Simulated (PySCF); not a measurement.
# CH₅B₂FO: NMR shifts at several levels of theory, part 2 of 2

PySCF 2.14.0. Atoms count from 0. Earlier steps stand in the parts before.

## 8. NMR shieldings: PBE0/cc-pVTZ

Job settings and geometry (Å):

```
{"job": {"kind": "nmr", "xc": "PBE0", "basis": "cc-pVTZ", "pop": true}, "charge": 0, "multiplicity": 1}
C     -1.586990     0.037528    -0.289185
B     -0.335574    -0.695124     0.294586
O      0.892172    -0.144748     0.233614
B      2.061917     0.480358     0.133340
F      2.797160     0.291301    -0.952714
H     -1.364962     1.013971    -0.743001
H     -2.070361    -0.606687    -1.043742
H     -2.341170     0.172529     0.505025
H     -0.416003    -1.784019     0.823929
H      2.469738     1.207414     1.003294
```

Method: GIAO PBE0/cc-pVTZ NMR shielding, non-relativistic, gas phase.

The log of the run:

```text
coarse grid: 8536 points
cycle   1  E = -265.7293829871  dE =  4.336e-01  |g| = 7.674e-01  |ddm| = 6.298e+00
cycle   2  E = -265.6084327766  dE =  1.210e-01  |g| = 1.149e+00  |ddm| = 2.173e+00
cycle   3  E = -265.8301826898  dE = -2.217e-01  |g| = 1.071e-01  |ddm| = 1.254e+00
cycle   4  E = -265.8321090514  dE = -1.926e-03  |g| = 4.575e-02  |ddm| = 1.749e-01
cycle   5  E = -265.8324338759  dE = -3.248e-04  |g| = 1.133e-02  |ddm| = 5.347e-02
cycle   6  E = -265.8324551813  dE = -2.131e-05  |g| = 2.614e-03  |ddm| = 1.710e-02
cycle   7  E = -265.8324565114  dE = -1.330e-06  |g| = 3.424e-04  |ddm| = 3.800e-03
final grid: 83296 points
cycle   8  E = -265.8275421110  dE = -1.038e-04  |g| = 8.228e-03  |ddm| = 8.854e-02
cycle   9  E = -265.8275286995  dE =  1.341e-05  |g| = 1.206e-02  |ddm| = 2.463e-02
cycle  10  E = -265.8275544396  dE = -2.574e-05  |g| = 1.278e-03  |ddm| = 1.383e-02
cycle  11  E = -265.8275547561  dE = -3.165e-07  |g| = 2.790e-04  |ddm| = 2.094e-03
cycle  12  E = -265.8275547726  dE = -1.649e-08  |g| = 6.154e-05  |ddm| = 5.033e-04
cycle  13  E = -265.8275547735  dE = -8.777e-10  |g| = 1.240e-05  |ddm| = 1.172e-04
converged SCF energy = -265.8275547735

GIAO shielding tensors (ppm)
atom      isotropic    diamagn.    paramagn.     s11        s22        s33       span
  0 C      177.185     245.640     -68.456    157.975    177.883    195.696     37.721
  1 B       57.138     196.669    -139.532     -2.752     70.426    103.739    106.491
  2 O       69.594     378.407    -308.813      9.221     58.549    141.013    131.793
  3 B       84.027     197.141    -113.114     74.150     81.255     96.678     22.528
  4 F      253.293     471.945    -218.652     95.501    285.149    379.230    283.729
  5 H       30.956      30.104       0.853     27.630     29.589     35.650      8.020
  6 H       30.556      29.193       1.363     27.532     28.354     35.781      8.249
  7 H       30.563      29.175       1.388     27.531     28.369     35.789      8.258
  8 H       25.807      29.480      -3.674     24.409     24.845     28.165      3.756
  9 H       26.656      28.842      -2.186     24.100     26.266     29.601      5.501
```

Wall time 16 s (1 thread of Arm Neoverse V1, shared host); peak memory 0.91 GiB.

This run: δ C0 10.1, B1 45.6, B3 18.7, O2 265.2, H8 5.48, H9 4.64 ppm.

## 9. Shielding tensors: PBE0/aug-cc-pVDZ

Settings changed since step 8:

```diff
@@ -1,2 +1,2 @@
-{"job": {"kind": "nmr", "xc": "PBE0", "basis": "cc-pVTZ", "pop": true}, "charge": 0, "multiplicity": 1}
+{"job": {"kind": "nmr", "xc": "PBE0", "basis": "aug-cc-pVDZ", "pop": true}, "charge": 0, "multiplicity": 1}
 C     -1.586990     0.037528    -0.289185
```

Method: GIAO PBE0/aug-cc-pVDZ NMR shielding, non-relativistic, gas phase.

The log of the run:

```text
coarse grid: 8536 points
cycle   1  E = -265.6486208799  dE =  4.607e-01  |g| = 7.057e-01  |ddm| = 7.460e+00
cycle   2  E = -265.5351652088  dE =  1.135e-01  |g| = 1.061e+00  |ddm| = 2.348e+00
cycle   3  E = -265.7416147461  dE = -2.064e-01  |g| = 1.044e-01  |ddm| = 1.274e+00
cycle   4  E = -265.7436281899  dE = -2.013e-03  |g| = 3.839e-02  |ddm| = 1.891e-01
cycle   5  E = -265.7438780791  dE = -2.499e-04  |g| = 1.090e-02  |ddm| = 5.775e-02
cycle   6  E = -265.7438998295  dE = -2.175e-05  |g| = 2.086e-03  |ddm| = 1.793e-02
cycle   7  E = -265.7439008057  dE = -9.761e-07  |g| = 2.739e-04  |ddm| = 3.758e-03
final grid: 83296 points
cycle   8  E = -265.7501053283  dE = -2.842e-05  |g| = 7.018e-03  |ddm| = 1.000e-01
cycle   9  E = -265.7500958583  dE =  9.470e-06  |g| = 1.004e-02  |ddm| = 2.534e-02
cycle  10  E = -265.7501160908  dE = -2.023e-05  |g| = 1.200e-03  |ddm| = 1.338e-02
cycle  11  E = -265.7501164072  dE = -3.164e-07  |g| = 1.646e-04  |ddm| = 2.016e-03
cycle  12  E = -265.7501164130  dE = -5.745e-09  |g| = 4.812e-05  |ddm| = 4.327e-04
cycle  13  E = -265.7501164134  dE = -4.346e-10  |g| = 1.978e-05  |ddm| = 1.026e-04
converged SCF energy = -265.7501164134

GIAO shielding tensors (ppm)
atom      isotropic    diamagn.    paramagn.     s11        s22        s33       span
  0 C      185.690     200.375     -14.685    167.587    186.171    203.311     35.724
  1 B       65.776     218.546    -152.770      7.747     79.578    110.004    102.257
  2 O       85.320     352.706    -267.386     21.802     81.053    153.105    131.303
  3 B       92.788     228.474    -135.686     81.372     92.709    104.284     22.913
  4 F      265.506     450.594    -185.088    119.614    291.872    385.031    265.416
  5 H       31.000      28.648       2.352     27.812     29.616     35.573      7.760
  6 H       30.575      29.252       1.323     27.654     28.417     35.655      8.001
  7 H       30.584      29.348       1.236     27.646     28.441     35.666      8.020
  8 H       25.650      24.425       1.225     24.376     24.512     28.062      3.686
  9 H       26.579      27.513      -0.933     24.096     26.031     29.611      5.516
```

It took 11 s on 1 thread of Arm Neoverse V1, shared host; peak memory 0.73 GiB.

This run: δ C0 9.4, B1 44.4, B3 17.4, O2 250.6, H8 5.75, H9 4.82 ppm.

## 10. NMR shieldings: PBE0/IGLO-III

Settings changed since step 9:

```diff
@@ -1,2 +1,2 @@
-{"job": {"kind": "nmr", "xc": "PBE0", "basis": "aug-cc-pVDZ", "pop": true}, "charge": 0, "multiplicity": 1}
+{"job": {"kind": "nmr", "xc": "PBE0", "basis": "IGLO-III", "pop": true}, "charge": 0, "multiplicity": 1}
 C     -1.586990     0.037528    -0.289185
```

Level: GIAO PBE0/IGLO-III NMR shielding, non-relativistic, gas phase.

The log of the run:

```text
coarse grid: 8536 points
cycle   1  E = -265.7350132962  dE =  4.382e-01  |g| = 7.746e-01  |ddm| = 1.948e+00
cycle   2  E = -265.6073187405  dE =  1.277e-01  |g| = 1.172e+00  |ddm| = 7.305e-01
cycle   3  E = -265.8373197438  dE = -2.300e-01  |g| = 1.080e-01  |ddm| = 4.306e-01
cycle   4  E = -265.8391887424  dE = -1.869e-03  |g| = 5.185e-02  |ddm| = 5.644e-02
cycle   5  E = -265.8396142593  dE = -4.255e-04  |g| = 1.185e-02  |ddm| = 1.826e-02
cycle   6  E = -265.8396371617  dE = -2.290e-05  |g| = 2.776e-03  |ddm| = 5.453e-03
cycle   7  E = -265.8396386334  dE = -1.472e-06  |g| = 3.517e-04  |ddm| = 1.271e-03
final grid: 83296 points
cycle   8  E = -265.8428129224  dE = -8.834e-05  |g| = 7.371e-03  |ddm| = 5.326e-02
cycle   9  E = -265.8428034383  dE =  9.484e-06  |g| = 1.042e-02  |ddm| = 6.899e-03
cycle  10  E = -265.8428228662  dE = -1.943e-05  |g| = 1.267e-03  |ddm| = 3.641e-03
cycle  11  E = -265.8428231638  dE = -2.976e-07  |g| = 2.943e-04  |ddm| = 6.023e-04
cycle  12  E = -265.8428231821  dE = -1.826e-08  |g| = 5.702e-05  |ddm| = 1.505e-04
cycle  13  E = -265.8428231829  dE = -8.436e-10  |g| = 7.598e-06  |ddm| = 3.671e-05
converged SCF energy = -265.8428231829

GIAO shielding tensors (ppm)
atom      isotropic    diamagn.    paramagn.     s11        s22        s33       span
  0 C      173.693     250.712     -77.019    153.701    174.405    192.974     39.274
  1 B       51.258     191.090    -139.832    -11.119     65.874     99.018    110.137
  2 O       59.178     396.170    -336.991     -3.849     49.630    131.754    135.602
  3 B       79.996     192.335    -112.338     68.946     77.952     93.091     24.145
  4 F      251.083     468.135    -217.052     96.092    281.821    375.337    279.245
  5 H       31.050      30.780       0.270     27.706     29.718     35.727      8.021
  6 H       30.643      28.695       1.948     27.657     28.433     35.838      8.180
  7 H       30.648      28.682       1.966     27.650     28.424     35.871      8.221
  8 H       25.809      29.277      -3.469     24.433     24.853     28.141      3.707
  9 H       26.613      28.547      -1.935     24.113     26.082     29.643      5.530
```

Wall time 16 s (1 thread of Arm Neoverse V1, shared host); peak memory 0.93 GiB.

This run: δ C0 10.1, B1 48.7, B3 19.9, O2 268.0, H8 5.57, H9 4.76 ppm.

## 11. Shielding tensors: PBE0/pcSseg-0

Settings changed since step 10:

```diff
@@ -1,2 +1,2 @@
-{"job": {"kind": "nmr", "xc": "PBE0", "basis": "IGLO-III", "pop": true}, "charge": 0, "multiplicity": 1}
+{"job": {"kind": "nmr", "xc": "PBE0", "basis": "pcSseg-0", "pop": true}, "charge": 0, "multiplicity": 1}
 C     -1.586990     0.037528    -0.289185
```

Method: GIAO PBE0/pcSseg-0 NMR shielding, non-relativistic, gas phase.

The log of the run:

```text
coarse grid: 8536 points
cycle   1  E = -265.1168419420  dE =  3.799e-01  |g| = 6.265e-01  |ddm| = 2.823e+00
cycle   2  E = -265.0495263421  dE =  6.732e-02  |g| = 8.979e-01  |ddm| = 1.173e+00
cycle   3  E = -265.1891436627  dE = -1.396e-01  |g| = 8.113e-02  |ddm| = 7.034e-01
cycle   4  E = -265.1902896579  dE = -1.146e-03  |g| = 3.178e-02  |ddm| = 8.555e-02
cycle   5  E = -265.1904488561  dE = -1.592e-04  |g| = 7.635e-03  |ddm| = 2.364e-02
cycle   6  E = -265.1904600735  dE = -1.122e-05  |g| = 1.167e-03  |ddm| = 7.230e-03
cycle   7  E = -265.1904603743  dE = -3.009e-07  |g| = 1.114e-04  |ddm| = 1.401e-03
final grid: 83296 points
cycle   8  E = -265.1411976322  dE = -1.345e-05  |g| = 6.358e-03  |ddm| = 1.538e-02
cycle   9  E = -265.1411927007  dE =  4.932e-06  |g| = 8.524e-03  |ddm| = 1.133e-02
cycle  10  E = -265.1412044752  dE = -1.177e-05  |g| = 8.615e-04  |ddm| = 6.360e-03
cycle  11  E = -265.1412046223  dE = -1.471e-07  |g| = 1.637e-04  |ddm| = 8.424e-04
cycle  12  E = -265.1412046272  dE = -4.895e-09  |g| = 4.813e-05  |ddm| = 1.421e-04
cycle  13  E = -265.1412046276  dE = -3.848e-10  |g| = 2.037e-05  |ddm| = 4.759e-05
converged SCF energy = -265.1412046276

GIAO shielding tensors (ppm)
atom      isotropic    diamagn.    paramagn.     s11        s22        s33       span
  0 C      179.210     260.042     -80.832    158.383    181.073    198.176     39.793
  1 B       55.377     186.548    -131.171    -13.531     73.221    106.440    119.971
  2 O       62.661     409.103    -346.442     -9.780     58.042    139.721    149.501
  3 B       84.777     190.947    -106.170     71.778     82.010    100.543     28.765
  4 F      225.123     468.552    -243.429     31.340    244.585    399.445    368.105
  5 H       32.251      32.359      -0.108     28.775     31.157     36.822      8.046
  6 H       31.701      30.606       1.095     28.885     29.242     36.976      8.090
  7 H       31.734      30.578       1.156     28.926     29.283     36.993      8.067
  8 H       26.170      28.517      -2.347     24.822     25.192     28.496      3.675
  9 H       27.242      28.203      -0.961     25.145     25.933     30.649      5.505
```

Wall time 3.4 s (1 thread of Arm Neoverse V1, shared host); peak memory 0.45 GiB.

In short: δ C0 14.3, B1 49.5, B3 20.1, O2 275.2, H8 6.66, H9 5.59 ppm.

## 12. Side by side: NMR shifts

Shifts (ppm) of some atoms, chosen among heavy atoms and hydrogens apart, with basis size and wall time:

```tsv
run	C0	H8	H9	B1	B3	O2	F4	functions	time
PBE0/6-31G*	9.4	5.76	4.65	43.7	18.6	230.0	-60.7	80	4.8 s
PBE0/6-311+G(2d,p)	9.8	5.63	4.76	45.8	18.9	260.4	-79.4	165	11 s
PBE0/def2-SVP	9.2	5.40	4.35	46.9	20.6	253.4	-46.1	95	5.3 s
PBE0/def2-TZVP	9.8	5.64	4.78	46.4	18.7	266.8	-73.0	185	13 s
PBE0/cc-pVDZ	10.5	5.54	4.48	46.4	19.8	258.0	-55.4	95	5.6 s
PBE0/cc-pVTZ	10.1	5.48	4.64	45.6	18.7	265.2	-70.7	220	16 s
PBE0/aug-cc-pVDZ	9.4	5.75	4.82	44.4	17.4	250.6	-71.4	160	11 s
PBE0/IGLO-III	10.1	5.57	4.76	48.7	19.9	268.0	-76.4	225	16 s
PBE0/pcSseg-0	14.3	6.66	5.59	49.5	20.1	275.2	-46.8	55	3.4 s
```

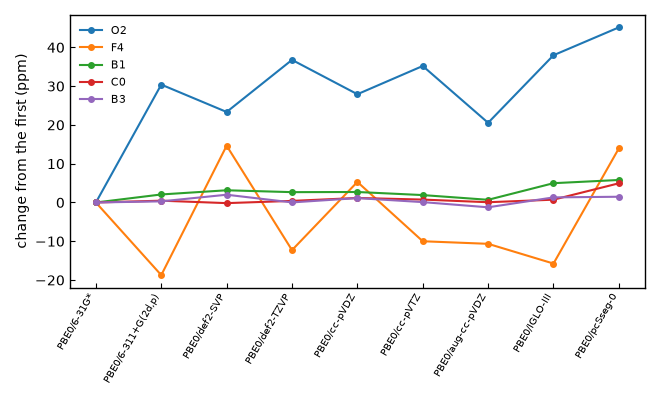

How five of the tabulated atoms move from run to run.

## 13. Summary of results

The summary covers parts 1 to 2.

```
                                                            quantity                  value
                                                         point group                     C1
                                rotational constants (main isotopes)  16.86, 2.29, 2.19 GHz
                                ¹³C shifts against TMS (PBE0/6-31G*)                9.4 ppm
¹H shifts against TMS (PBE0/6-31G*, means over atoms taken as alike)   5.76, 4.65, 0.63 ppm
                           ¹¹B shifts against BF3·OEt2 (PBE0/6-31G*)         43.7, 18.6 ppm
                                ¹⁷O shifts against H2O (PBE0/6-31G*)              230.0 ppm
                              ¹⁹F shifts against CFCl3 (PBE0/6-31G*)              -60.7 ppm
                                            range of the shift of O2     230.0 to 275.2 ppm
```

What this shows: Single values in the summary come from the first run of each kind that ended normally (PBE0/6-31G*), which need not be the best level. Relaxing lowered the energy by 0.139 eV in 28 steps; the close pair that moved most is B1–O2, from 1.298 to 1.347 Å. At PBE0/6-31G*: The widest tensor belongs to F4: span 290 ppm, with a paramagnetic part of -205 ppm. In ppm, O2 moves most: its shift spreads over 45.2 ppm, from 230.0 (PBE0/6-31G*) to 275.2 (PBE0/pcSseg-0). Part of that comes from the computed reference.
